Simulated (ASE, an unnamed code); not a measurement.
# How settings change the result for C(100)/TiO2(101) interface (120 atoms), part 4 of 4

One fixed geometry of C(100)/TiO2(101) interface (120 atoms) is solved on a ladder of settings. A setting counts as converged where the r.m.s. difference of forces stays under 1 % of the r.m.s. force.

unnamed code; Kohn-Sham DFT, PBE, PAW (set soft_2), plane waves.

The cell: 72 C, 16 Ti and 32 O. The host structure and its lattice constant were typed by rule, without a check against the phase diagram. The main run has no spin polarisation.

So far. Step 8 (Functional RPBE): Forces differ from the reference by 65 meV/Å r.m.s., 4.9 % of their size. Step 9 (Cutoff 250 eV): Forces differ from the reference by 207 meV/Å r.m.s., 16 % of their size, far over a tolerance of 1 %; the energy by +838 meV/atom. The setting is coarser than the default on purpose.

## (12) Structure statistics

These statistics describe the geometry on which the runs were made.

Normalised to the volume that the atoms fill. Pair distribution functions g(r), in bins of 0.2 Å:

| r (Å) | total | C-C | C-O | C-Ti | O-O | O-Ti | Ti-Ti |
| --- | --- | --- | --- | --- | --- | --- | --- |
| 1.40 | 0.14 | 0.22 | 0.18 | 0.00 | 0.00 | 0.00 | 0.00 |
| 1.60 | 2.85 | 7.90 | 0.07 | 0.00 | 0.00 | 0.00 | 0.00 |
| 1.80 | 0.09 | 0.00 | 0.06 | 0.00 | 0.00 | 0.94 | 0.00 |
| 2.00 | 1.30 | 0.00 | 0.05 | 0.00 | 0.00 | 18.00 | 0.00 |
| 2.20 | 0.03 | 0.00 | 0.11 | 0.00 | 0.00 | 0.00 | 0.00 |
| 2.40 | 0.88 | 1.46 | 0.19 | 0.25 | 3.52 | 0.00 | 0.00 |
| 2.60 | 2.65 | 7.04 | 0.19 | 0.22 | 0.26 | 0.00 | 0.00 |
| 2.80 | 0.51 | 0.18 | 0.21 | 0.09 | 5.05 | 0.00 | 0.00 |
| 3.00 | 2.65 | 5.57 | 0.25 | 0.32 | 4.88 | 0.00 | 9.23 |
| 3.20 | 0.12 | 0.00 | 0.22 | 0.18 | 0.08 | 0.00 | 0.67 |
| 3.40 | 0.13 | 0.03 | 0.27 | 0.22 | 0.00 | 0.00 | 0.00 |
| 3.60 | 0.92 | 2.09 | 0.25 | 0.20 | 0.73 | 0.00 | 0.00 |
| 3.80 | 1.32 | 1.35 | 0.30 | 0.37 | 3.27 | 4.87 | 5.50 |
| 4.00 | 0.76 | 1.46 | 0.30 | 0.32 | 0.78 | 0.43 | 0.00 |
| 4.20 | 0.67 | 0.07 | 0.37 | 0.23 | 0.00 | 6.84 | 0.00 |
| 4.40 | 1.71 | 3.98 | 0.33 | 0.34 | 0.53 | 1.09 | 0.00 |
| 4.60 | 1.07 | 2.20 | 0.35 | 0.48 | 1.08 | 0.19 | 0.00 |
| 4.80 | 0.74 | 0.31 | 0.43 | 0.50 | 2.58 | 1.85 | 5.15 |
| 5.00 | 0.63 | 1.12 | 0.47 | 0.35 | 0.20 | 0.00 | 0.41 |
| 5.20 | 0.90 | 1.83 | 0.37 | 0.41 | 0.74 | 0.00 | 0.00 |
| 5.40 | 1.08 | 1.06 | 0.41 | 0.32 | 4.79 | 0.66 | 7.01 |
| 5.60 | 0.97 | 1.71 | 0.39 | 0.38 | 0.72 | 1.63 | 0.11 |
| 5.80 | 0.81 | 1.27 | 0.54 | 0.41 | 0.26 | 1.43 | 0.00 |
| 6.00 | 0.53 | 0.24 | 0.45 | 0.54 | 1.67 | 1.41 | 0.09 |
| 6.20 | 0.48 | 0.39 | 0.49 | 0.44 | 0.84 | 0.37 | 1.65 |
| 6.40 | 0.84 | 1.59 | 0.57 | 0.47 | 0.08 | 0.00 | 0.00 |
| 6.60 | 0.98 | 0.94 | 0.59 | 0.62 | 1.36 | 3.71 | 0.00 |
| 6.80 | 1.18 | 2.16 | 0.58 | 0.70 | 0.49 | 1.01 | 0.00 |

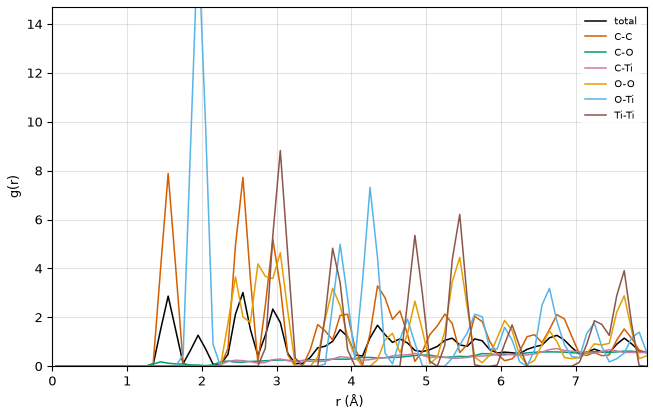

Pair distribution functions, lightly smoothed, with peaks cut at 14.

Bonds by pair of elements; cutoffs follow the first minimum of g(r), held within bounds set by covalent radii, and pairs that aren't listed don't count as bonded:

| pair A-B | cutoff (Å) | bonds | mean length (Å) | spread (Å) | shortest (Å) | B about A | A about B |
| --- | --- | --- | --- | --- | --- | --- | --- |
| C-C | 1.85 | 120 | 1.55 | 0.03 | 1.46 | 3.33 | 3.33 |
| C-O | 1.73 | 3 | 1.51 | 0.111 | 1.42 | 0.042 | 0.094 |
| C-Ti | 2.64 | 7 | 2.48 | 0.088 | 2.36 | 0.097 | 0.438 |
| O-Ti | 2.64 | 88 | 1.95 | 0.036 | 1.88 | 2.75 | 5.5 |

How many atoms have how many bonded neighbours:

| element | mean | 2 | 3 | 4 | 5 | 6 | 7 |
| --- | --- | --- | --- | --- | --- | --- | --- |
| C | 3.47 | 17 | 4 | 51 | 0 | 0 | 0 |
| O | 2.84 | 5 | 27 | 0 | 0 | 0 | 0 |
| Ti | 5.94 | 0 | 0 | 0 | 4 | 9 | 3 |

Counting bonds as in the table, 71 % of C atoms have 4, 84 % of O atoms have 3 and 56 % of Ti atoms have 6 bonded neighbours.

The surroundings of O91, which has 2 bonded neighbours where the commonest count for O is 3, nearest first, numbered as they follow in the input and with coordinates relative to it.

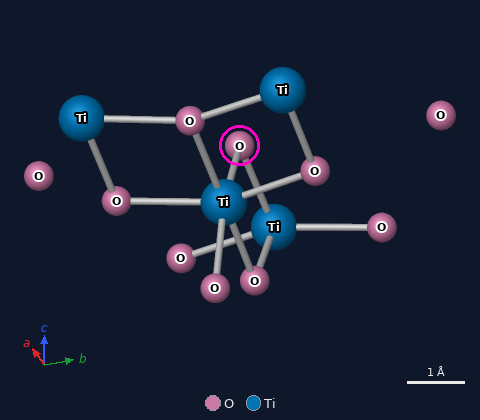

The atoms of the table, within 3.8 Å (arrows a, b, c point along x, y, z); some may hide others; the central atom is ringed.

| atom | x | y | z | distance (Å) | bonds | intrinsic-atomic-orbital charge (e) | Fx | Fy | Fz (eV/Å) |
| --- | --- | --- | --- | --- | --- | --- | --- | --- | --- |
| O91 | 0.00 | 0.00 | 0.00 | 0.00 | 2 | -0.66 | -2.12 | 0.12 | -0.71 |
| Ti86 | 0.99 | 0.03 | -1.61 | 1.89 | 6 | 1.30 | -0.07 | -0.18 | 2.24 |
| Ti87 | -1.85 | 0.03 | -0.74 | 2.00 | 5 | 1.38 | 3.30 | -0.03 | -1.05 |
| O95 | -0.78 | 0.02 | -2.33 | 2.45 | 3 | -0.60 | -1.75 | -0.03 | -0.48 |
| O117 | 1.41 | -1.85 | -1.48 | 2.76 | 3 | -0.69 | 0.43 | -0.53 | 0.23 |
| O93 | 1.40 | 1.89 | -1.48 | 2.78 | 3 | -0.69 | 0.18 | 0.72 | -0.02 |
| O113 | -2.21 | -1.84 | -0.90 | 3.01 | 3 | -0.69 | 0.21 | -0.51 | 1.15 |
| O90 | 2.91 | 0.04 | -0.90 | 3.04 | 3 | -0.70 | 0.15 | -0.56 | 1.17 |
| O89 | -2.20 | 1.94 | -0.89 | 3.07 | 3 | -0.69 | 0.16 | -0.12 | 1.07 |
| O79 | 1.37 | 0.00 | -3.51 | 3.77 | 3 | -0.68 | -0.04 | 0.11 | -1.09 |
| O115 | -0.03 | 3.78 | 0.01 | 3.78 | 2 | -0.67 | -1.91 | 0.16 | -1.21 |
| O115 | -0.03 | -3.79 | 0.01 | 3.79 | 2 | -0.67 | -1.91 | 0.16 | -1.21 |
| Ti112 | 3.25 | -1.88 | -0.71 | 3.82 | 5 | 1.40 | 3.09 | 0.35 | -2.08 |
| Ti88 | 3.24 | 1.89 | -0.75 | 3.83 | 5 | 1.38 | 3.72 | -0.02 | -1.20 |

The column of bonds counts only the pairs C-C within 1.85 Å, C-O within 1.73 Å, C-Ti within 2.64 Å, O-Ti within 2.64 Å; other neighbours, such as metal atoms beside each other in a compound, aren't counted, and periodic images can show an atom twice.

## (13) Results

```yaml
free_energy_per_atom: -634.8710 eV/atom
r_m_s_force_component: 1.313 eV/Å
wall_time_of_the_8_dft_runs: 11 min
```

Tightening the reference moves its forces by 0.065 % with a cutoff of 500 eV, 2.6 % with the k-mesh 2×3×1 and 2.6 % with cutting off the images along the normal, so it isn't converged in k-sampling and the treatment of images. Of the other numerical variants, Γ point alone (15 %) and cutoff 250 eV (16 %) lie over 1 %. Among the changes of functional, dispersion, potentials or spin set against this reference, functional r2SCAN (500 eV) moves the forces most, by 100 meV/Å r.m.s. (7.6 %).

In the run with isolated slab (cell lengthened by the program): the potential stands 4.83 eV above the Fermi level over the upper face and 7.44 eV under the lower one: the slab bears a dipole, and each value reads the work function of its face. In the reference run: 6 levels are partly filled, by over 2 % (on the run's k-points): no clear gap opens at this level. Levels of broken or missing bonds inside a gap of the host would look the same. Counting bonds as in the table, 71 % of C atoms have 4, 84 % of O atoms have 3 and 56 % of Ti atoms have 6 bonded neighbours.

**Limits.** The geometry was built by rule, was displaced at random and isn't relaxed at this level: its force components are 1.3 eV/Å r.m.s. The slab bears a dipole and has periodic images along its normal, so a spurious field crosses the vacuum.

Wall times in the study that this comes from, which may hold more runs than are used here (Ti2C9O4, 120 atoms), on shared hosts:

| program | run | level | k-mesh | cutoff | hardware | runs | wall time |
| --- | --- | --- | --- | --- | --- | --- | --- |
| ASE | building the cell | – | – | – | 1 thread of Intel Xeon at 2.80GHz (Skylake/Cascade Lake) | 1 | 1.9 s |
| unnamed code | SCF and DOS | PBE | 1×2×1 | 420 eV | 4 threads of Intel Xeon 6975P-C (Granite Rapids) | 2 | 55 s to 2.4 min each |
| unnamed code | SCF and DOS | PBE | 2×3×1 | 420 eV | 4 threads of Intel Xeon 6975P-C (Granite Rapids) | 1 | 2.6 min |
| unnamed code | SCF and DOS | PBE | 1×2×1 | 500 eV | 4 threads of Intel Xeon 6975P-C (Granite Rapids) | 1 | 69 s |
| unnamed code | SCF and DOS | r2SCAN | 1×2×1 | 500 eV | 4 threads of Intel Xeon 6975P-C (Granite Rapids) | 1 | 1.9 min |
| unnamed code | SCF and DOS (altered settings) | PBE | 1×1×1 | 420 eV | 4 threads of Intel Xeon 6975P-C (Granite Rapids) | 1 | 23 s |
| unnamed code | SCF and DOS | RPBE | 1×2×1 | 420 eV | 4 threads of Intel Xeon 6975P-C (Granite Rapids) | 1 | 53 s |
| unnamed code | SCF and DOS (altered settings) | PBE | 1×2×1 | 250 eV | 4 threads of Intel Xeon 6975P-C (Granite Rapids) | 1 | 27 s |

[Logs are printed without paths, hosts, clocks, repeated set-up lines and the standing remarks that a program may print on its own settings, such as how far it seeks lower states.]

[Hosts, paths, dates, database ids (printed as entryN), source tags and the programs' standing remarks are cut or masked in the printed files.]
